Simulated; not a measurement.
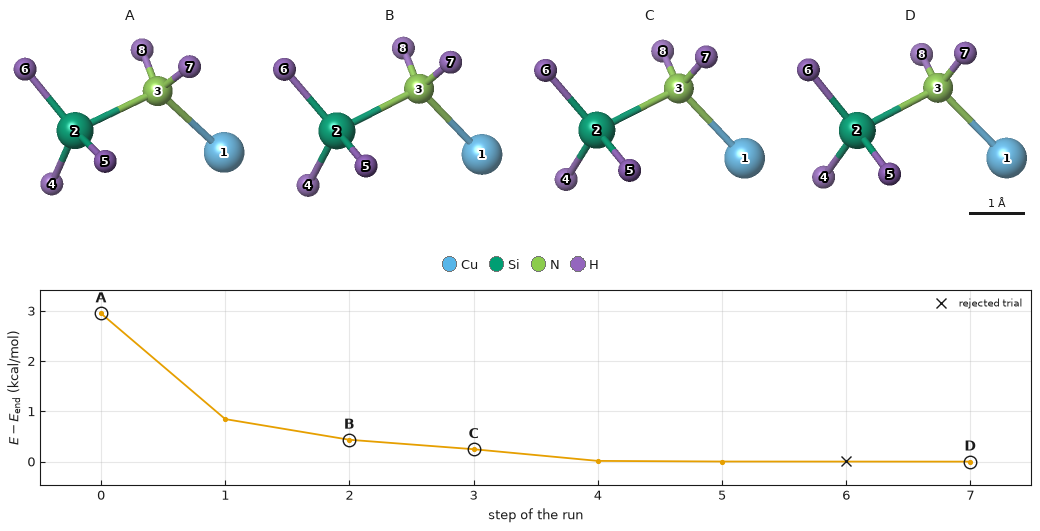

Frames of a relaxation of CuSiNH5 (charge +1) (coarse preliminary run), marked on the history of the run. The picture is a ball-and-stick view, seen at a tilt.

Theory: RKS PBE-D4/def2-SVP. Settings: force threshold 0.03 eV/Å; at most 250 steps.

Question: What happens along the run?

Answer: Cu1 moves most after the best rigid fit: 0.38 Å. Largest moves by element: Cu 0.38 Å, H 0.28 Å, N 0.08 Å, Si 0.05 Å. Near-neighbour distances that change, for instance: Cu1–N3 1.973 → 1.914 Å, Si2–H4 1.460 → 1.494 Å, N3–H7 1.017 → 1.036 Å, Si2–N3 1.858 → 1.864 Å. Among the angles between lasting bonds that change: Cu1–N3–Si2 121.2° → 113.2°, Cu1–N3–H8 104.7° → 108.5°, N3–Si2–H4 101.2° → 104.2°. Among other motions, torsion angles change about Si2–N3 by about 20°. Over 6 accepted moves (7 points after the start) the energy falls by 2.95 kcal/mol. Largest force component: 0.78 eV/Å at the start, 0.0084 eV/Å at the end. The line search rejected the trial step at point 6 of the run, counted from 0. The forces were under the threshold at step 4 (counted from 0), but the run went on from there. From step 0 to 2: Cu1 moves most (0.11 Å), energy −2.51 kcal/mol. From step 2 to 3: Cu1 moves most (0.20 Å), energy −0.19 kcal/mol. From step 3 to 7: Cu1 moves most (0.10 Å), energy −0.25 kcal/mol.

| step | E − E(0), kcal/mol | largest force component, eV/Å | note |
| --- | --- | --- | --- |
| 0 | 0.00 | 0.7775 |  |
| 1 | -2.10 | 0.4076 |  |
| 2 | -2.51 | 0.1535 |  |
| 3 | -2.70 | 0.4324 |  |
| 4 | -2.93 | 0.0169 |  |
| 5 | -2.95 | 0.0330 |  |
| 6 | -2.94 | 0.0839 | rejected |
| 7 | -2.95 | 0.0084 |  |

Time and hardware: the run behind this (8 atoms in its input) took 8.5 s (wall time) on 4 threads of Arm Neoverse V2. The command was `dft run in.yaml --threads 4 --pin off --events-out ev --progress --plain --max-ram 9574MiB`. The host was shared, and the program was a development build.
